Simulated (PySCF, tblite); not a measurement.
# C10H10Fe: changes of charge

Wanted: changes of charge for C10H10Fe.

Computed with tblite 0.8.0 and PySCF 2.14.0 and routines of our own; the level stands in each step. Atoms count from 0.

### Step 1. The starting structure

21 atoms, charge 0, multiplicity 1; geometry from: start built from the parent or by distance geometry.

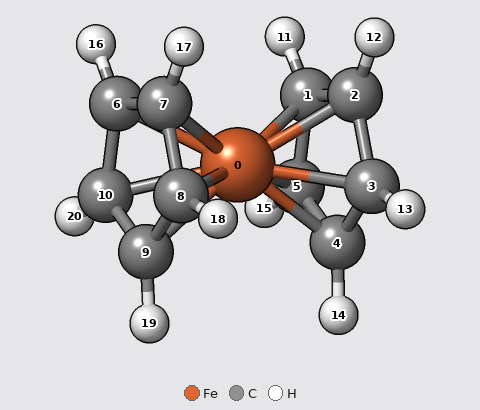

The starting geometry (iron orange, carbon grey, hydrogen white); sticks join atoms by distance alone.

### Step 2. Relaxing the molecule with GFN2-xTB

What the job is given:

```
{"job": {"kind": "relax", "xc": "GFN2-xTB", "basis": "xTB"}, "charge": 0, "multiplicity": 1}
Fe     0.016600    -0.004400    -0.004900
C      1.200700     0.008400     1.615100
C      0.393500     1.147600     1.639000
C     -0.983400     0.732600     1.613700
C     -0.987700    -0.711600     1.646600
C      0.359400    -1.153400     1.628600
C      1.213200     0.006900    -1.648400
C      0.386400     1.163600    -1.631700
C     -0.971900     0.707600    -1.637300
C     -0.990600    -0.713900    -1.630500
C      0.367500    -1.156000    -1.643200
H      2.291700    -0.009700     1.619400
H      0.704000     2.192100     1.631800
H     -1.852700     1.358100     1.603000
H     -1.874300    -1.328600     1.614200
H      0.698000    -2.186000     1.639200
H      2.302800     0.007000    -1.614800
H      0.708200     2.178600    -1.620200
H     -1.863700     1.360400    -1.606600
H     -1.852900    -1.348000    -1.605700
H      0.703100    -2.175000    -1.611000
```

Command:

```bash
OMP_NUM_THREADS=1 python redox_run.py task.json out
```

The driver reads the jobs from task.json and runs them one after another.

Log:

```text
step      E/eV     max force
  0    -804.74580    1.408
  1    -804.82236    0.624
  2    -804.84478    0.325
  3    -804.86658    0.255
  4    -804.87387    0.196
  5    -804.88452    0.214
  6    -804.89957    0.305
  7    -804.92481    0.368
  8    -804.95120    0.360
  9    -804.97057    0.277
 10    -804.98453    0.246
 11    -805.00006    0.285
 12    -805.01565    0.282
 13    -805.02702    0.216
 14    -805.03289    0.208
 15    -805.03582    0.131
 16    -805.03769    0.091
 17    -805.03854    0.052
 18    -805.03891    0.052
 19    -805.03923    0.046
 20    -805.03961    0.056
 21    -805.03989    0.047
 22    -805.04003    0.024
 23    -805.04008    0.018
 24    -805.04013    0.018
 25    -805.04017    0.016
 26    -805.04020    0.012
 27    -805.04022    0.012
 28    -805.04023    0.009
```

Along the way:

```
step  energy from step 0 (eV)  largest force (eV/Å)
   0                   0.0000                1.4083
   1                  -0.0766                0.6235
   2                  -0.0990                0.3253
   3                  -0.1208                0.2550
   4                  -0.1281                0.1958
   5                  -0.1387                0.2143
   6                  -0.1538                0.3050
   7                  -0.1790                0.3676
   8                  -0.2054                0.3600
   9                  -0.2248                0.2767
  10                  -0.2387                0.2461
  11                  -0.2543                0.2853
  12                  -0.2699                0.2817
  13                  -0.2812                0.2162
  14                  -0.2871                0.2079
  15                  -0.2900                0.1309
  16                  -0.2919                0.0909
  17                  -0.2927                0.0521
  18                  -0.2931                0.0523
  19                  -0.2934                0.0457
  20                  -0.2938                0.0556
  21                  -0.2941                0.0468
  22                  -0.2942                0.0237
  23                  -0.2943                0.0180
  24                  -0.2943                0.0179
  25                  -0.2944                0.0162
  26                  -0.2944                0.0122
  27                  -0.2944                0.0122
  28                  -0.2944                0.0093
```

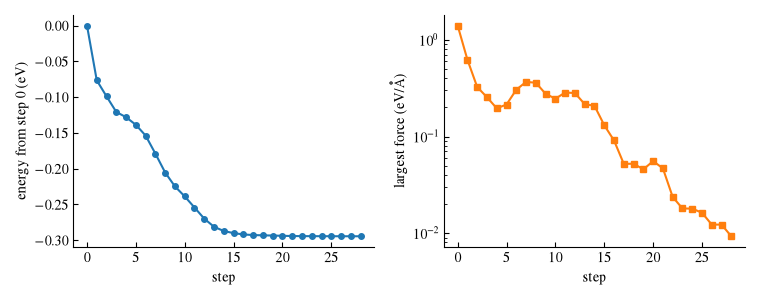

Energy and force, step by step.

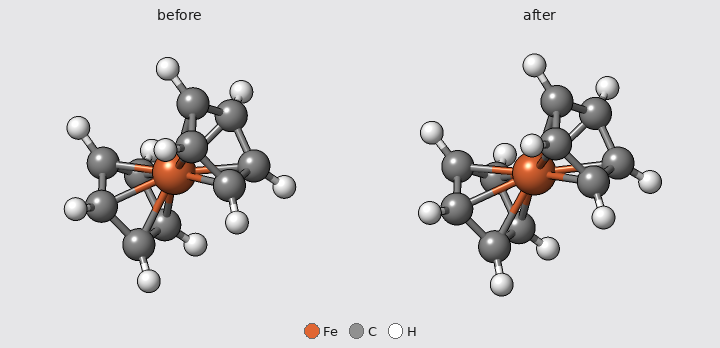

Before and after, at one scale.

Distances of close pairs at the start and the end, largest changes first:

```
   bond  before (Å)  after (Å)  change (Å)
 Fe0–C1       2.007      2.160      +0.153
 Fe0–C5       2.026      2.159      +0.132
Fe0–C10       2.033      2.159      +0.126
 Fe0–C6       2.033      2.158      +0.125
 Fe0–C8       2.037      2.159      +0.122
 Fe0–C7       2.037      2.158      +0.121
 Fe0–C9       2.040      2.159      +0.119
 Fe0–C3       2.040      2.158      +0.117
```

The final coordinates are the input of the step that follows.

### Step 3. Harmonic vibrations with GFN2-xTB

What the job is given:

```
{"job": {"kind": "ir", "xc": "GFN2-xTB", "basis": "xTB"}, "charge": 0, "multiplicity": 1}
Fe     0.000091     0.003143    -0.000669
C      1.199797    -0.000315     1.795699
C      0.374794     1.147509     1.791872
C     -0.971723     0.717255     1.788665
C     -0.978941    -0.696316     1.790282
C      0.363240    -1.139785     1.794300
C      1.202044     0.000839    -1.793400
C      0.371606     1.144869    -1.793435
C     -0.973077     0.708956    -1.793530
C     -0.973949    -0.704500    -1.793028
C      0.370302    -1.142092    -1.792801
H      2.274565    -0.006060     1.861818
H      0.711901     2.168586     1.851320
H     -1.838019     1.353580     1.847381
H     -1.852091    -1.323496     1.848920
H      0.690758    -2.163600     1.856278
H      2.277153     0.000281    -1.852502
H      0.704432     2.167024    -1.853144
H     -1.842349     1.341363    -1.853561
H     -1.843943    -1.336277    -1.852358
H      0.701303    -2.164882    -1.851823
```

Log:

```text
mode    cm-1     km/mol
  1      12.8      0.00
  2      91.7      0.00
  3      91.9      0.00
  4     135.4      0.00
  5     221.7      0.00
  6     221.8      0.00
  7     310.8      7.37
  8     370.7      9.96
  9     370.9      9.89
 10     520.0      0.00
 11     520.0      0.00
 12     527.7      0.00
 13     527.7      0.00
 14     760.4      6.26
 15     767.3      0.00
 16     771.3      0.00
 17     771.3      0.00
 18     774.5      0.00
 19     774.9      0.00
 20     781.9      0.00
 21     781.9      0.00
 22     789.7     11.71
 23     790.1     11.68
 24     817.6      0.01
 25     817.7      0.01
 26     827.9      0.00
 27     828.1      0.00
 28    1031.4      0.03
 29    1031.6      0.01
 30    1032.8     11.08
 31    1033.0     11.09
 32    1060.2      0.00
 33    1060.4      0.00
 34    1066.4      0.00
 35    1066.5      0.01
 36    1165.2      0.00
 37    1171.6     17.26
 38    1209.6      0.00
 39    1209.8      0.01
 40    1343.6      0.00
 41    1343.6      0.00
 42    1370.9      0.00
 43    1371.0      0.00
 44    1408.7     16.10
 45    1408.9     15.88
 46    1410.2      0.11
 47    1410.4      0.04
 48    3101.1      0.12
 49    3101.7      0.35
 50    3105.6      0.16
 51    3106.1      0.24
 52    3117.9    109.16
 53    3118.5     54.58
 54    3119.2    132.96
 55    3119.5     10.29
 56    3124.2      0.93
 57    3125.5     19.55
ZPE 420.624  H(298)-E 450.432  G(298)-E 332.645 kJ/mol  S 395.06 J/(mol K)
```

Which atoms move in the most intense modes:

```
cm⁻¹  km/mol                                   atoms
 790    11.7  H13 16 %, H18 16 %, H15 13 %, H20 12 %
1172    17.3                                        
1409    16.1                       C8 11 %, C10 10 %
1409    15.9                                        
3118   109.2            H12 33 %, H14 28 %, H11 18 %
3118    54.6  H19 31 %, H16 28 %, H18 14 %, H17 13 %
3119   133.0  H13 21 %, H15 19 %, H11 18 %, H20 15 %
3126    19.6            H13 13 %, H14 12 %, H17 11 %
```

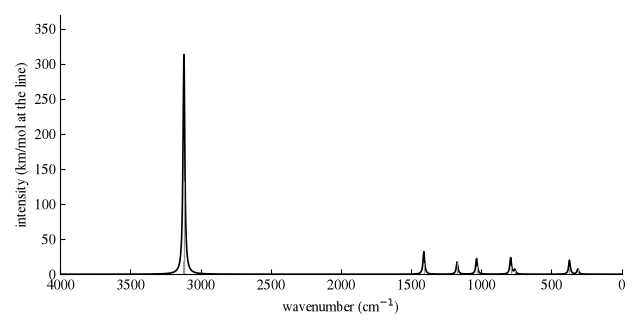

The infrared spectrum from these modes, unscaled. Lines are broadened to a width of 14 cm⁻¹ (Lorentzian).

### Step 4. Single point (C₁₀H₁₀Fe): TPSSh-D3(BJ)/ma-def2-SVP

Geometry: PBE0-D3(BJ)/def2-SVP.

What the job is given:

```
{"job": {"kind": "sp", "xc": "TPSSh", "basis": "ma-def2-SVP", "d3": "d3bj", "grid": 3}, "charge": 0, "multiplicity": 1}
Fe     0.000321     0.001711     0.000374
C      1.211434    -0.000304     1.638148
C      0.376095     1.155187     1.635854
C     -0.980919     0.717968     1.634323
C     -0.984428    -0.707779     1.635260
C      0.370408    -1.151654     1.637345
C      1.212814     0.001082    -1.637397
C      0.374985     1.154611    -1.636754
C     -0.980939     0.714428    -1.636074
C     -0.981281    -0.711200    -1.635850
C      0.374426    -1.152037    -1.636375
H      2.300191    -0.003008     1.619510
H      0.715138     2.189793     1.615236
H     -1.860150     1.359983     1.611914
H     -1.866789    -1.345515     1.613711
H      0.704361    -2.187940     1.618152
H      2.301558     0.000811    -1.617774
H      0.711723     2.189982    -1.616711
H     -1.861608     1.354517    -1.614996
H     -1.862252    -1.350867    -1.614579
H      0.710647    -2.187569    -1.616088
```

Log, cut to the lines that bear on the results:

```text
coarse grid: 83976 points
cycle   1  E = -1637.0984717302  dE =  1.403e+01  |g| = 5.840e+00  |ddm| = 3.138e+01
cycle   2  E = -1588.1323833026  dE =  4.897e+01  |g| = 1.352e+01  |ddm| = 3.927e+02
cycle   3  E = -1637.0027222793  dE = -4.887e+01  |g| = 7.059e+00  |ddm| = 3.419e+02
cycle   4  E = -1645.9595170885  dE = -8.957e+00  |g| = 5.001e+00  |ddm| = 5.840e+01
cycle   5  E = -1645.7226761235  dE =  2.368e-01  |g| = 5.195e+00  |ddm| = 6.531e+00
cycle   6  E = -1645.1467845815  dE =  5.759e-01  |g| = 5.404e+00  |ddm| = 1.265e+00
cycle   7  E = -1644.9044390918  dE =  2.423e-01  |g| = 5.437e+00  |ddm| = 2.388e+00
cycle   8  E = -1645.8244539193  dE = -9.200e-01  |g| = 5.083e+00  |ddm| = 4.919e+00
cycle   9  E = -1647.5253967996  dE = -1.701e+00  |g| = 4.292e+00  |ddm| = 4.833e+00
cycle  10  E = -1635.4840776193  dE =  1.204e+01  |g| = 5.917e+00  |ddm| = 1.639e+02
[... 6 cycles left out ...]
cycle  17  E = -1648.2695837003  dE = -1.977e+00  |g| = 3.788e+00  |ddm| = 5.418e+00
cycle  18  E = -1648.2275287850  dE =  4.205e-02  |g| = 3.805e+00  |ddm| = 1.739e+00
cycle  19  E = -1649.1667645065  dE = -9.392e-01  |g| = 2.950e+00  |ddm| = 1.257e+01
cycle  20  E = -1650.4620207499  dE = -1.295e+00  |g| = 5.907e-01  |ddm| = 1.072e+01
cycle  21  E = -1650.5118754102  dE = -4.985e-02  |g| = 1.538e-01  |ddm| = 2.419e+00
cycle  22  E = -1650.5159894903  dE = -4.114e-03  |g| = 1.013e-01  |ddm| = 8.784e-01
cycle  23  E = -1650.5175608397  dE = -1.571e-03  |g| = 3.561e-02  |ddm| = 2.233e-01
cycle  24  E = -1650.5177418763  dE = -1.810e-04  |g| = 7.054e-03  |ddm| = 1.049e-01
cycle  25  E = -1650.5177514384  dE = -9.562e-06  |g| = 4.229e-03  |ddm| = 2.909e-02
cycle  26  E = -1650.5177536714  dE = -2.233e-06  |g| = 1.805e-03  |ddm| = 1.011e-02
final grid: 260168 points
cycle  27  E = -1650.5179427127  dE =  2.603e-05  |g| = 1.364e-02  |ddm| = 6.409e-02
cycle  28  E = -1650.5163505738  dE =  1.592e-03  |g| = 1.061e-01  |ddm| = 3.144e-01
cycle  29  E = -1650.5179693265  dE = -1.619e-03  |g| = 9.648e-04  |ddm| = 2.803e-01
cycle  30  E = -1650.5179695653  dE = -2.387e-07  |g| = 9.959e-05  |ddm| = 4.281e-03
cycle  31  E = -1650.5179695674  dE = -2.101e-09  |g| = 4.408e-05  |ddm| = 5.402e-04
converged SCF energy = -1650.5179695674
```

Wall time 90 s (1 thread of Intel Xeon 6975P-C, shared host); peak memory 1.3 GiB.

### Step 5. Optimising the geometry with GFN2-xTB

This step treats C10H10Fe+ (doublet).

What the job is given:

```
{"job": {"kind": "relax", "xc": "GFN2-xTB", "basis": "xTB"}, "charge": 1, "multiplicity": 2}
Fe     0.014200    -0.002200    -0.005700
C      1.192000     0.008200     1.739000
C      0.395200     1.145700     1.720700
C     -0.983000     0.739100     1.635200
C     -0.990300    -0.708800     1.670100
C      0.355800    -1.147800     1.713800
C      1.205100     0.007900    -1.772200
C      0.386100     1.161300    -1.714900
C     -0.972800     0.711000    -1.659800
C     -0.991700    -0.714400    -1.653300
C      0.366700    -1.151100    -1.727000
H      2.284400    -0.012400     1.774600
H      0.713900     2.188700     1.726000
H     -1.849100     1.369500     1.612300
H     -1.876400    -1.327100     1.626300
H      0.697900    -2.180600     1.738500
H      2.296000     0.007700    -1.769900
H      0.713900     2.175500    -1.716700
H     -1.862700     1.367000    -1.617600
H     -1.852200    -1.351500    -1.616700
H      0.708000    -2.169600    -1.707500
```

Log:

```text
step      E/eV     max force
  0    -793.38025    1.558
  1    -793.45609    0.625
  2    -793.47748    0.281
  3    -793.49728    0.256
  4    -793.50433    0.200
  5    -793.51306    0.198
  6    -793.52625    0.268
  7    -793.55172    0.406
  8    -793.58188    0.440
  9    -793.60461    0.420
 10    -793.61976    0.376
 11    -793.63190    0.301
 12    -793.64237    0.271
 13    -793.65085    0.180
 14    -793.65522    0.104
 15    -793.65736    0.091
 16    -793.65914    0.103
 17    -793.66045    0.068
 18    -793.66109    0.055
 19    -793.66141    0.047
 20    -793.66167    0.041
 21    -793.66188    0.036
 22    -793.66199    0.021
 23    -793.66204    0.015
 24    -793.66207    0.018
 25    -793.66212    0.021
 26    -793.66216    0.019
 27    -793.66219    0.013
 28    -793.66222    0.012
 29    -793.66224    0.013
 30    -793.66227    0.011
 31    -793.66228    0.007
```

Relaxation path:

```
step  energy from step 0 (eV)  largest force (eV/Å)
   0                   0.0000                1.5585
   1                  -0.0758                0.6250
   2                  -0.0972                0.2807
   3                  -0.1170                0.2563
   4                  -0.1241                0.2001
   5                  -0.1328                0.1980
   6                  -0.1460                0.2685
   7                  -0.1715                0.4060
   8                  -0.2016                0.4402
   9                  -0.2244                0.4195
  10                  -0.2395                0.3755
  11                  -0.2516                0.3006
  12                  -0.2621                0.2706
  13                  -0.2706                0.1803
  14                  -0.2750                0.1038
  15                  -0.2771                0.0910
  16                  -0.2789                0.1026
  17                  -0.2802                0.0683
  18                  -0.2808                0.0553
  19                  -0.2812                0.0472
  20                  -0.2814                0.0408
  21                  -0.2816                0.0365
  22                  -0.2817                0.0208
  23                  -0.2818                0.0152
  24                  -0.2818                0.0178
  25                  -0.2819                0.0206
  26                  -0.2819                0.0185
  27                  -0.2819                0.0134
  28                  -0.2820                0.0124
  29                  -0.2820                0.0133
  30                  -0.2820                0.0108
  31                  -0.2820                0.0073
```

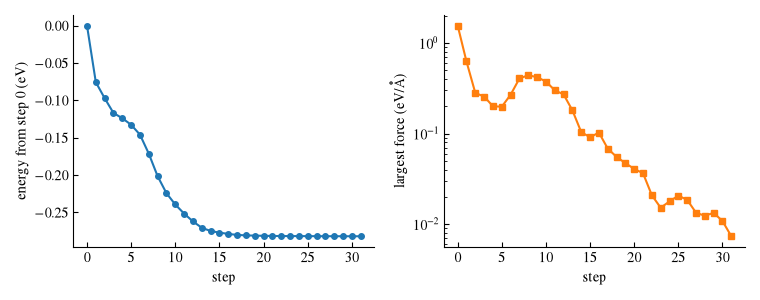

Energy and force, step by step.

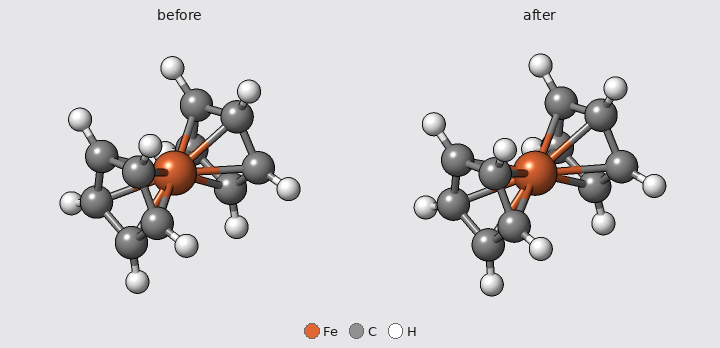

Before and after, at one scale.

Distances of close pairs at the start and the end, largest changes first:

```
   bond  before (Å)  after (Å)  change (Å)
 Fe0–C8       2.054      2.183      +0.129
 Fe0–C9       2.058      2.184      +0.126
 Fe0–C3       2.058      2.183      +0.125
 Fe0–C5       2.094      2.202      +0.107
 Fe0–C1       2.105      2.212      +0.107
 Fe0–C4       2.078      2.184      +0.106
Fe0–C10       2.099      2.202      +0.102
 Fe0–C7       2.101      2.200      +0.099
```

The next job starts from the end point, and lists it.

### Step 6. Vibrational analysis with GFN2-xTB

What the job is given:

```
{"job": {"kind": "ir", "xc": "GFN2-xTB", "basis": "xTB"}, "charge": 1, "multiplicity": 2}
Fe     0.020968     0.004708    -0.000737
C      1.199009    -0.000423     1.871523
C      0.376454     1.150351     1.844757
C     -0.972507     0.723436     1.805427
C     -0.982756    -0.692334     1.808956
C      0.359651    -1.139050     1.849642
C      1.202076     0.001695    -1.870111
C      0.372108     1.147176    -1.847211
C     -0.973965     0.711415    -1.810567
C     -0.975141    -0.704244    -1.810513
C      0.370146    -1.142275    -1.847395
H      2.270244    -0.008286     1.978530
H      0.713297     2.169060     1.931911
H     -1.838443     1.360747     1.859493
H     -1.857425    -1.317094     1.866353
H      0.682047    -2.162128     1.940500
H      2.273584     0.000954    -1.973065
H      0.702266     2.168081    -1.933315
H     -1.843782     1.342764    -1.868125
H     -1.845701    -1.334633    -1.868112
H      0.698696    -2.163808    -1.932852
```

Log:

```text
mode    cm-1     km/mol
  1       3.8      0.01
  2      65.6      1.22
  3      66.3      1.20
  4     153.1      0.00
  5     214.5      0.08
  6     214.7      0.02
  7     299.9     11.53
  8     300.5     11.43
  9     334.9     13.27
 10     482.4      0.00
 11     483.7      0.00
 12     502.8      0.01
 13     505.5      0.01
 14     766.1      0.00
 15     766.1      0.02
 16     775.3     40.80
 17     780.5      0.38
 18     782.2      0.01
 19     782.4      0.00
 20     807.6      0.03
 21     807.7      0.08
 22     815.7      9.84
 23     815.9      9.65
 24     837.6      0.00
 25     837.9      0.01
 26     839.0      0.02
 27     839.2      0.02
 28    1024.0     18.17
 29    1024.1     17.88
 30    1024.3      1.09
 31    1024.3      1.15
 32    1048.7      0.01
 33    1049.4      0.01
 34    1057.3      0.01
 35    1057.5      0.02
 36    1158.3      0.00
 37    1165.9      0.20
 38    1191.7      0.03
 39    1192.0      0.01
 40    1303.6      0.00
 41    1304.8      0.00
 42    1348.7      0.00
 43    1350.4      0.00
 44    1389.4      0.52
 45    1389.4      0.52
 46    1392.4      0.00
 47    1392.4      0.00
 48    3116.6      0.03
 49    3116.9      0.02
 50    3118.4      0.04
 51    3118.9      0.05
 52    3130.9      0.03
 53    3131.4      0.02
 54    3133.2      0.00
 55    3133.4      0.01
 56    3134.4      0.11
 57    3137.1      2.36
ZPE 418.937  H(298)-E 449.526  G(298)-E 323.075 kJ/mol  S 424.12 J/(mol K)
```

Which atoms move in the most intense modes:

```
cm⁻¹  km/mol                                   atoms
 300    11.5                                Fe0 55 %
 300    11.4                                Fe0 55 %
 335    13.3                                Fe0 69 %
 775    40.8            H16 11 %, H20 10 %, H17 10 %
 816     9.8  H12 17 %, H17 15 %, H14 12 %, H19 12 %
 816     9.7  H13 17 %, H18 15 %, H11 15 %, H16 13 %
1024    18.2                      H20 20 %, H18 20 %
1024    17.9            H19 23 %, H16 16 %, H17 13 %
```

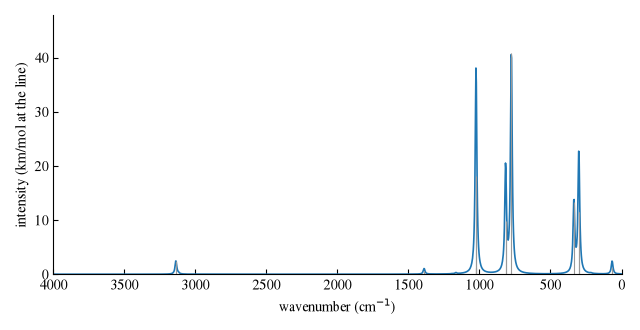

The infrared spectrum from these modes, unscaled. Lines are broadened to a width of 14 cm⁻¹ (Lorentzian).

(Continued in part 2 of 2.)
